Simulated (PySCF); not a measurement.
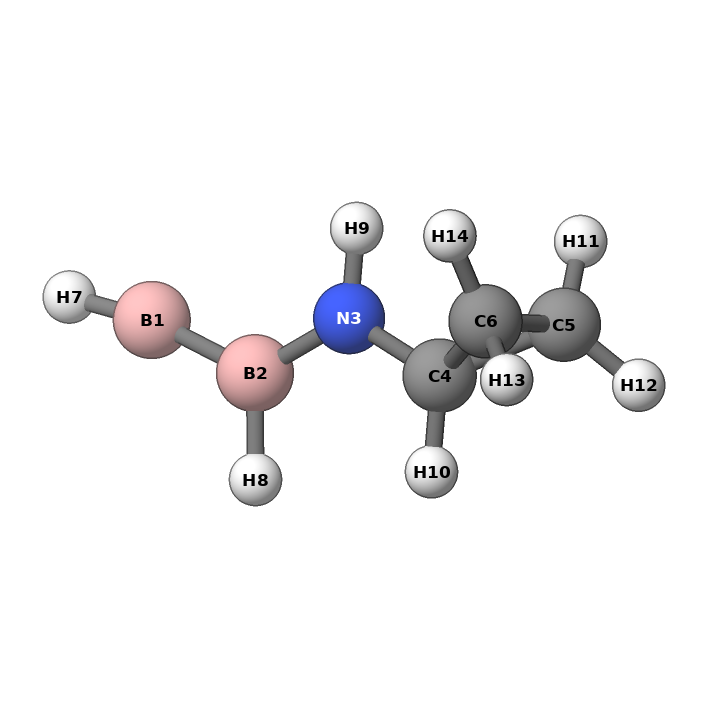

The species is neutral and a spin doublet. The computed structure is the end point of a GFN2-xTB optimisation. No frequency run is at hand to confirm it as a minimum. Computed with UKS B3LYP, pcH-1 on B C H N, non-relativistic (PySCF 2.14.0). Fermi-contact and spin-dipolar terms alone, no spin-orbit part.

Question: Which nucleus has the largest dipolar (anisotropic) hyperfine coupling?

Answer: 11B at B1: principal values −41.3, −40.0, 81.3 MHz.

List the isotropic and dipolar parts for the nuclei with the largest dipolar parts, one of each equivalent set. Atoms whose distances differ by more than 0.02 Å in this geometry are listed apart.

```csv
atom,isotope,a_iso (MHz),dipolar part (MHz)
B1,11B,38.3,"−41.3, −40.0, 81.3"
H7,1H,−48.7,"−20.6, 3.0, 17.7"
N3,14N,7.8,"−8.6, −8.2, 16.9"
H9,1H,−12.6,"−7.0, −4.1, 11.1"
B2,11B,−27.9,"−7.2, −1.7, 8.8"
H8,1H,−12.8,"−5.2, −2.6, 7.7"
C5,13C,8.3,"−1.7, −1.6, 3.3"
H10,1H,0.2,"−1.6, −1.2, 2.8"
```

The geometry is semi-empirical. Around B such bond lengths and angles can be off by a tenth of an ångström or more and by several degrees, and values that hang on the shape move with them.

The PySCF run behind this (14 atoms in its input) took 36 s of wall time on one thread of Arm Neoverse V1, with a peak memory of 0.82 GiB. The host was shared with other jobs.
